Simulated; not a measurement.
# What other settings do to the phonons of NaCl (model cell, started as NiAs type)

Aim: a phonon run on NaCl (model cell, started as NiAs type) at the usual settings, then tests of other inputs against it.

Main program and level: unnamed code; DFT PBEsol, scalar-relativistic, plane waves, PAW.

The structure was built from a prototype and need not be the compound's stable phase.

**1. Set-up**

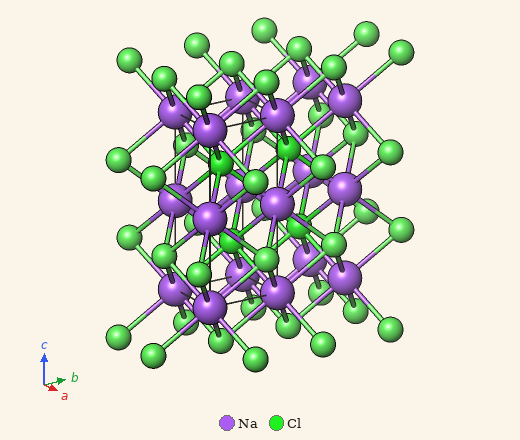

The cell as given, slightly off an axis (sodium purple, chlorine green). 1×2×1 cells are drawn. Some periodic images of atoms are drawn too.

Structure file:

```cif
data_structure
_symmetry_space_group_name_H-M 'P 1'
_symmetry_Int_Tables_number 1
_cell_length_a 3.8850
_cell_length_b 3.8850
_cell_length_c 6.7481
_cell_angle_alpha 90.000
_cell_angle_beta 90.000
_cell_angle_gamma 120.000
_cell_volume 88.20
loop_
_atom_site_label
_atom_site_type_symbol
_atom_site_fract_x
_atom_site_fract_y
_atom_site_fract_z
_atom_site_occupancy
Na1 Na 0.00000 0.00000 0.00000 1
Na2 Na 0.00000 0.00000 0.50000 1
Cl3 Cl 0.33333 0.66667 0.25000 1
Cl4 Cl 0.66667 0.33333 0.75000 1
```

**2. Response at finite wavevector**

The cell comes from relaxations at this level that are not shown. The mesh has a single point along some directions, so zone-edge points there are not solved. Linear response on a 2×2×1 q mesh gives force constants as far as a supercell of that size would.

File input.yaml:

```yaml
crystal:
  lattice:
    - [3.8849606516, 0.0, 0.0]
    - [-1.9424803258, 3.364474617, 0.0]
    - [0.0, 0.0, 6.7481349738]
  atoms:
    - { symbol: Na, position: [0.0, 0.0, 0.0] }
    - { symbol: Na, position: [0.0, 0.0, 0.5] }
    - { symbol: Cl, position: [0.3333333333, 0.6666666667, 0.25] }
    - { symbol: Cl, position: [0.6666666667, 0.3333333333, 0.75] }
kpoints:
  mp_grid: { grid: [6, 6, 4] }
hamiltonian:
  xc: pbesol
scf:
  occupations: { method: fixed }
output:
  eigenvalues: true
phonons:
  method: dfpt
  dielectric: true
  rigid_motions: translations
  raman: true
  qmesh: [2, 2, 1]
  temperatures: { t_max: 1000, t_step: 50 }
  qpath:
    path:
      - [[0.0, 0.0, 0.0], [0.5, 0.0, 0.0], [0.33333333, 0.33333333, 0.0], [0.0, 0.0, 0.0], [0.0, 0.0, 0.5], [0.5, 0.0, 0.5], [0.33333333, 0.33333333, 0.5], [0.0, 0.0, 0.5]]
      - [[0.5, 0.0, 0.5], [0.5, 0.0, 0.0]]
      - [[0.33333333, 0.33333333, 0.5], [0.33333333, 0.33333333, 0.0]]
    npoints: 10
```

Launch:

```bash
$ dft run input.yaml --threads 4 --pin off --max-ram 7168MiB --backend cpu --events-out ev --progress --plain --runs-dir out
```

Numbers of over 12 decimals in the logs are rounded to 6 here.

The program printed:

```text
Warning: phonons: the dynamical matrix that this run interpolates holds no multipole term above the dipole-dipole one, and a site of this crystal is no centre of inversion, so its interpolated transverse optical and acoustic branches and sound speeds can stay off near Gamma, and the density of states and the thermodynamics with them. What a run solves at a wave vector of phonons.qpoints, Gamma apart, where the deck admits one, is free of this, and under fd what a larger phonons.supercell samples
Engine: dft, aarch64-unknown-linux-gnu
Pseudopotentials: kind: paw
Pseudopotential: Na, paw, valence charge 9, recommended cutoff 420 eV (normal), Na.paw
Pseudopotential: Cl, paw, valence charge 7, recommended cutoff 420 eV (normal), Cl.paw
Functional definition: PBEsol
  exchange = pbesol_x
  correlation = pbesol_c
Crystal: 4 atoms, lattice volume = 88.204 Å³
Basis set: ecut = 420 eV, 1727 PW (Γ), exchange–correlation on 54×54×96 points (8 copies of the dense FFT grid, shifted against one another)
Bands: 20, of which v1, the nominal top of the filled ones, is band 16 counted from 1 (15 counted from 0)
Symmetry: 24 space group operations
k-points: 47 of 144 (irreducible under 2 space group operations, time reversal used)
Non-local potential: Na, projectors of the file, l = 0: 3, l = 1: 2, l = 2: 1
Non-local potential: Cl, projectors of the file, l = 0: 2, l = 1: 2, l = 2: 2
PAW form: soft (Blöchl's): semilocal exchange-correlation on the pseudo side does not see the compensation charge
PAW frozen core: Na, regenerated for the run's functional, and the local potential with it (the file was generated under x = pbe(κ = 0.804, μ = 0.219515), c = pbe(β = 0.066725))
PAW frozen core: Cl, regenerated for the run's functional, and the local potential with it (the file was generated under x = pbe(κ = 0.804, μ = 0.219515), c = pbe(β = 0.066725))
PAW one-centre angular grid: Na, 110 points (default); XC on 64 Gauss nodes
PAW one-centre angular grid: Cl, 110 points (default); XC on 64 Gauss nodes
Initial density: superposition of atomic densities (neutral atoms: chi_scale 0, normalization atom), corrected by the library's trained network
Initial wavefunctions: pseudopotential atomic-orbital guess
Functional: x = pbesol(κ = 0.804, μ = 0.123457), c = pbesol(β = 0.046)
SCF iter   1: F=—  HF=-5080.478799 eV  |F-HF|=—  |Δ(HF+E_count)|=         —  Δρ=3.09e-3  dr2=9.34e-3  ethr=1.77e-3  ⟨swp⟩=4.7  Hψ=3437  notcnv=0  defer=91
preconditioner: auto → Resta (q_TF=auto, 2.304 Å⁻¹)  ε∞=2.2  [insulator: Δε(μ)=4.844 eV  Ē_g=19.424 eV  n_scr=22 (ndim 8)  ℏωp=20.9 eV  f_vac=0.039  ε∞_Penn≈2.2]
SCF iter   2: F=—  HF=-5080.472406 eV  |F-HF|=—  |Δ(HF+E_count)|=   6.39e-3  Δρ=1.52e-3  dr2=2.89e-3  ethr=2.92e-5  ⟨swp⟩=2.7  Hψ=2015  notcnv=0  defer=93
SCF iter   3: F=—  HF=-5080.471867 eV  |F-HF|=—  |Δ(HF+E_count)|=   5.39e-4  Δρ=7.69e-4  dr2=5.58e-4  ethr=9.03e-6  ⟨swp⟩=2.0  Hψ=1411  notcnv=0  defer=93
SCF iter   4: F=—  HF=-5080.471677 eV  |F-HF|=—  |Δ(HF+E_count)|=   1.90e-4  Δρ=1.87e-4  dr2=2.04e-5  ethr=1.74e-6  ⟨swp⟩=2.0  Hψ=1262  notcnv=0  defer=87
SCF iter   5: F=—  HF=-5080.471681 eV  |F-HF|=—  |Δ(HF+E_count)|=   3.71e-6  Δρ=5.62e-5  dr2=5.00e-6  ethr=6.39e-8  ⟨swp⟩=2.0  Hψ=1316  notcnv=0
SCF iter   6: F=—  HF=-5080.471683 eV  |F-HF|=—  |Δ(HF+E_count)|=   1.89e-6  Δρ=6.11e-6  dr2=5.94e-8  ethr=1.56e-8  ⟨swp⟩=2.0  Hψ=1295  notcnv=0
SCF iter   7: F=—  HF=-5080.471686 eV  |F-HF|=—  |Δ(HF+E_count)|=   2.52e-6  Δρ=2.23e-6  dr2=3.98e-9  ethr=1.86e-10  ⟨swp⟩=2.0  Hψ=1316  notcnv=0
SCF iter   8: F=—  HF=-5080.471686 eV  |F-HF|=—  |Δ(HF+E_count)|=  7.21e-10  Δρ=9.34e-7  dr2=8.98e-10  ethr=1.24e-11  ⟨swp⟩=2.0  Hψ=1042  notcnv=0
SCF iter   9: F=-5080.471686 eV  HF=-5080.471686 eV  |F-HF|=8.19e-12  |Δ(HF+E_count)|=  2.31e-10  Δρ=9.76e-8  dr2=9.21e-12  ethr=1.00e-12  ⟨swp⟩=4.6  Hψ=4981  notcnv=0
SCF 1 converged in 9 iterations: F = -5080.471686 eV  dr2 = 9.21e-12
  greatest PAW one-centre occupation: 0.999 electrons in one spin orbital (limit 2), on the Na atom at site 1 (counted from 0), in its partial waves of l = 0
DFPT response loops at Γ: preconditioner auto → Resta (q_TF=auto, 2.304 Å⁻¹)  ε∞=3.5 (no band partly filled); β = 1.00, the filter's whole step (`scf.mixing.beta` (0.50) is not read by the response loops at its default; to damp them type it under 1.00, their step now; it binds the ground state too); Broyden in place of MSR1
── the response to a field inside a basis, on 8×8×4 k-points: an SCF that follows is theirs, and a resumed run solves both again ──
Bands: 17, of which v1, the nominal top of the filled ones, is band 16 counted from 1 (15 counted from 0)
k-points: 40 of 256 (irreducible under 8 space group operations)
Initial density: handed on by an earlier stage of this run
Initial wavefunctions: pseudopotential atomic-orbital guess (no wavefunctions were taken with the density)
Eigensolver: Dense (40 Hₖ)
SCF iter   1: F=—  HF=-5080.467039 eV  |F-HF|=—  |Δ(HF+E_count)|=         —  Δρ=1.13e-4  dr2=1.67e-6  ethr=1.00e-1
preconditioner: auto → Resta (q_TF=auto, 2.304 Å⁻¹)  ε∞=2.3  [insulator: Δε(μ)=5.176 eV  Ē_g=18.226 eV  n_scr=22 (ndim 8)  ℏωp=20.9 eV  f_vac=0.029  ε∞_Penn≈2.3]
SCF iter   2: F=—  HF=-5080.467042 eV  |F-HF|=—  |Δ(HF+E_count)|=   3.16e-6  Δρ=5.78e-5  dr2=4.49e-7  ethr=5.22e-9
SCF iter   3: F=—  HF=-5080.467043 eV  |F-HF|=—  |Δ(HF+E_count)|=   1.23e-6  Δρ=2.86e-6  dr2=2.48e-9  ethr=1.40e-9
SCF iter   4: F=—  HF=-5080.467043 eV  |F-HF|=—  |Δ(HF+E_count)|=  4.48e-10  Δρ=5.14e-7  dr2=1.48e-10  ethr=7.75e-12
SCF iter   5: F=-5080.467043 eV  HF=-5080.467043 eV  |F-HF|=5.46e-12  |Δ(HF+E_count)|=  1.16e-10  Δρ=8.01e-8  dr2=6.49e-12  ethr=1.00e-12
SCF 1 converged in 5 iterations: F = -5080.467043 eV  dr2 = 6.49e-12
DFPT response loops at Γ: preconditioner auto → none (the input reference at scf.mixing.eps_inf says where Resta's filter doesn't serve); β = 0.50; Broyden in place of MSR1
DFPT response loops at Γ: mixed as the last ones told, above
NSCF: frozen V_eff on 21 k-points
NSCF: frozen V_eff on 94 k-points
DFPT response loops at q = (0, -0.5, 0) (fractional): preconditioner auto → Resta (q_TF=auto, 2.304 Å⁻¹)  ε∞=3.5 (no band partly filled); β = 1.00, the filter's whole step (`scf.mixing.beta` (0.50) is not read by the response loops at its default; to damp them type it under 1.00, their step now; it binds the ground state too); Broyden in place of MSR1
SCF converged after 9 iterations
Free energy (F): -5080.471686 eV
Harris-Foulkes:  -5080.471686 eV  (|F-HF|=8.19e-12)
Internal energy: -5080.471686 eV  (E = F + TS)
E sigma→0 (E₀):  -5080.471686 eV
Fermi energy:    1.266506 eV
--- Per-component energies (eV) ---
  E_band       = -464.775876
  E_kinetic    = 565.187008
  E_local      = -3058.523662  (includes V_loc(G=0)·N_el)
  E_nonlocal   = 289.653958
  E_hartree    = 1077.633818
  E_xc         = -289.975039
  E_vxc        = -343.680066  (∫ρ·V_xc dr)
  E_paw        = -1790.636633  (= ΣΔE_a)
  E_vpaw       = -72.680854  (= ΣTr[D̂ρ^β])
  E_aug_tail   = 0.000145  (compensation charges beyond the density's cutoff)
  E_ewald      = -1874.077532
  E_core_change = 0.266252  (= ΣΔE_core)
  E_smearing   = -0.000000  (= −TS)
  E_closure    = -0.000000  (closes the sum)
  Σ components = -5080.471686   (vs F -5080.471686, Δ=0.00e0)
--- Band table (eV; the first three rows and the last of 47) ---
  k-point 0: bands = [... 12 lower, 1.0471, 1.0471, 1.2665, 1.2665, 6.1653, 8.4293, 11.2382, 11.3952]
  k-point 1: bands = [... 12 lower, 1.0782, 1.0782, 1.2333, 1.2333, 6.6573, 8.2953, 11.0502, 11.0552]
  k-point 2: bands = [... 12 lower, 1.1547, 1.1547, 1.1547, 1.1547, 7.6437, 7.6437, 10.8088, 10.8088]
  k-point 46: bands = [... 12 lower, 0.2399, 0.4597, 0.6040, 0.7587, 8.8623, 9.6507, 9.9913, 10.5358]
--- Phonons (Γ-DFPT): 4 representative perturbations + reference, on 47 of 144 k-points (Σ response iterations 13) ---
  k mesh reduced under 2 symmetry operations, with k and −k counted as one. Each operation leaves every solved perturbation unchanged. A smaller set is not considered because the run solves the response to a homogeneous field
  ASR residual: 1.469e-4 → 0.000e0 eV/Å²; symmetrization residual: 7.917e-6 eV/Å²
  ASR residual per site (eV/Å²): 2.79e-5 2.79e-5 1.47e-4 1.47e-4
  Γ frequencies (cm⁻¹): 0.00 0.00 0.00 110.51 110.51 118.08 118.08 161.95 161.95 171.13 171.38 240.43
  ε∞ (high-frequency dielectric tensor):
        2.565102     0.000000     0.000000
        0.000000     2.565102     0.000000
        0.000000     0.000000     2.563110
  ε⁰ (static dielectric tensor: ions relaxed, cell fixed):
        6.125730    -0.000000    -0.000000
       -0.000000     6.125730    -0.000000
       -0.000000    -0.000000     5.943116
  ε⁰ − ε∞ (ionic part):
        3.560628    -0.000000    -0.000000
       -0.000000     3.560628    -0.000000
       -0.000000    -0.000000     3.380006
  softest optical mode at Γ: 110.51 cm⁻¹; the repairs (sum rule, projections) moved no ω² at Γ by more than (1.50 cm⁻¹)²
  Born effective charges Z* (e; rows j = field, columns β = displacement):
    site 0:
         1.08043   -0.00000   -0.00000
         0.00000    1.08043    0.00000
         0.00000    0.00000    1.11394
    site 1:
         1.08043   -0.00000    0.00000
         0.00000    1.08043   -0.00000
        -0.00000   -0.00000    1.11394
    site 2:
        -1.08043   -0.00000    0.00000
         0.00000   -1.08043    0.00000
         0.00000    0.00000   -1.11394
    site 3:
        -1.08043    0.00000    0.00000
        -0.00000   -1.08043    0.00000
         0.00000    0.00000   -1.11394
  Z* charge neutrality: 1.030e-3 e pre-enforcement
  solved inside a basis spanned on kpoints, on 8×8×4 k-points: ε∞ is read to err by 5.2e-3, Z* by 1.0e-2 e (field_mesh: kpoints solves on kpoints); Z* is corrected for what the basis lacks
  Raman tensors (in the event stream and the table raman_tensors.tsv): an entry may err by 8.4e-4 Å², one of the second-order susceptibility by 4.4e-21 pm/V (basis, points and sum rule); their sum over the sites missed zero by 5.551e-17 Å² ahead of its enforcement
  optical modes at Γ without the LO–TO term, one row a degenerate level:
      ω (cm⁻¹)  modes    IR ((D/Å)²/amu)  static Raman (Å⁴/amu)  depolarisation
        110.51      2             0.0000                 0.0686           0.750
        118.08      2             0.0000                 0.0000               —
        161.95      2             7.7245                 0.0000               —
        171.13      1             0.0000                 0.0000               —
        171.38      1             4.1055                 0.0000               —
        240.43      1             0.0000                 0.0000               —
  optical modes at Γ + LO–TO along q̂ = [1.0000, 0.0000, 0.0000]:
      ω (cm⁻¹)  modes    IR ((D/Å)²/amu)  static Raman (Å⁴/amu)  depolarisation
        110.51      2             0.0000                 0.0686           0.750
        118.08      2             0.0000                 0.0000               —
        161.95      1             3.8623                 0.0000               —
        171.13      1             0.0000                 0.0000               —
        171.38      1             4.1055                 0.0000               —
        240.43      1             0.0000                 0.0000               —
        250.28      1             3.8623                 0.0000               —
  optical modes at Γ + LO–TO along q̂ = [0.0000, 1.0000, 0.0000]:
      ω (cm⁻¹)  modes    IR ((D/Å)²/amu)  static Raman (Å⁴/amu)  depolarisation
        110.51      2             0.0000                 0.0686           0.750
        118.08      2             0.0000                 0.0000               —
        161.95      1             3.8623                 0.0000               —
        171.13      1             0.0000                 0.0000               —
        171.38      1             4.1055                 0.0000               —
        240.43      1             0.0000                 0.0000               —
        250.28      1             3.8623                 0.0000               —
  optical modes at Γ + LO–TO along q̂ = [0.0000, 0.0000, 1.0000]:
      ω (cm⁻¹)  modes    IR ((D/Å)²/amu)  static Raman (Å⁴/amu)  depolarisation
        110.51      2             0.0000                 0.0686           0.750
        118.08      2             0.0000                 0.0000               —
        161.95      2             7.7245                 0.0000               —
        171.13      1             0.0000                 0.0000               —
        240.43      1             0.0000                 0.0000               —
        260.97      1             4.1055                 0.0000               —
--- Phonons (arbitrary-q DFPT): 2 irreducible q on the 2×2×1 mesh ---
  q = [0.0000, 0.0000, 0.0000] (star 1, of the zone-centre solve; hermiticity 4.54e-6, symmetrization 5.05e-7): -0.00 -0.00 0.00 110.51 110.51 118.08 118.08 161.95 161.95 171.13 171.38 240.43
  q = [0.0000, -0.5000, 0.0000] (star 3, 6 solved perturbations in 258 linear systems a pass and spin channel, the states on 47 of 144 k-point pairs; hermiticity 3.82e-6, symmetrization 1.97e-13): 75.24 101.05 115.93 122.12 127.90 137.71 138.63 167.98 169.27 174.23 191.02 217.60
  sum rule: each row above includes the acoustic sum rule's correction from the zone centre's row sums; it moved no ω² by more than (1.06 cm⁻¹)²
  mesh force constants: q→R imaginary residual 1.15e-17; ASR residual 1.469e-4 → 0.000e0 eV/Å²; symmetrization residual 2.665e-15 eV/Å²
  interpolated dispersion: 94 rows × 12 modes
  density of states and harmonic sums: on the 18×18×9 q-mesh, interpolated from the force constants of a 2×2×1 supercell (with the dipole–dipole term)
  largest difference from the sums on the solved wave vectors: F 1.48e-1 eV, S 2.12e-4 and C_V 6.44e-5 eV/K
  zero-point energy: 0.106090 eV/cell   skipped modes (ω ≤ 0): 3   left out of the sums: 8.57e-5 of the cell's modes: C_V's classical limit lies that fraction below 3 k_B per atom; for a crystal, a wire or a layer, F and S can be off by more, and a phonons.interpolated_qmesh denser along its periods is the remedy for the sampling
```

Run time: 2.2 min. Hardware: 4 threads of Arm Neoverse V2, shared host; peak memory 1.1 GiB; 8.5 min of CPU time.

The column dr2 measures how far the density is from self-consistency, as an energy; F and HF (Harris–Foulkes) agree once it is small.

This step gave:

* gap on the k-mesh: 4.899 eV
* volume per atom: 22.05 Å³
* sum-rule residual before enforcement: 1.47e-4 eV/Å²
* miss of the charge sum rule: 0.001030 e
* estimated error of the dielectric tensor: 0.005159
* estimated error of the Born charges: 0.01015 e
* point group: 6/mmm
* highest optical mode at the zone centre (no LO-TO term): 240.4 cm⁻¹
* lowest optical zone-centre mode: 110.5 cm⁻¹
* mean high-frequency dielectric constant: 2.564
* largest Born charge (third of the trace): 1.092 e
* mean static dielectric constant: 6.065
* top of the zone-centre spectrum with the field: 261.0 cm⁻¹
* lowest mode on the q mesh (acoustic modes at Γ apart): 75.24 cm⁻¹
* highest frequency at a solved wavevector (no LO-TO term at Γ): 240.4 cm⁻¹

Frequencies (cm⁻¹) solved at each irreducible wavevector; negative means imaginary. Frequencies by wavevector, by row:

```tsv
q in reciprocal lattice units	star	mode 1	mode 2	mode 3	mode 4	mode 10	mode 11	mode 12
0 0 0	1	0	0	0	110.5	171.1	171.4	240.4
0 -0.5 0	3	75.2	101	115.9	122.1	174.2	191	217.6
```

Symmetry leaves 2 wavevectors to solve. The lowest mode among them, the acoustic zeros apart, lies at q = (0, -0.5, 0) and is real, 75.2 cm⁻¹.

[end of part 1 of 2]

[Logs are printed without paths, hosts, clocks, repeated set-up lines and the standing remarks that a program may print on its own settings, such as how far it seeks lower states.]

[Hosts, paths, dates, database ids (printed as entryN), source tags and the programs' standing remarks are cut or masked in the printed files.]
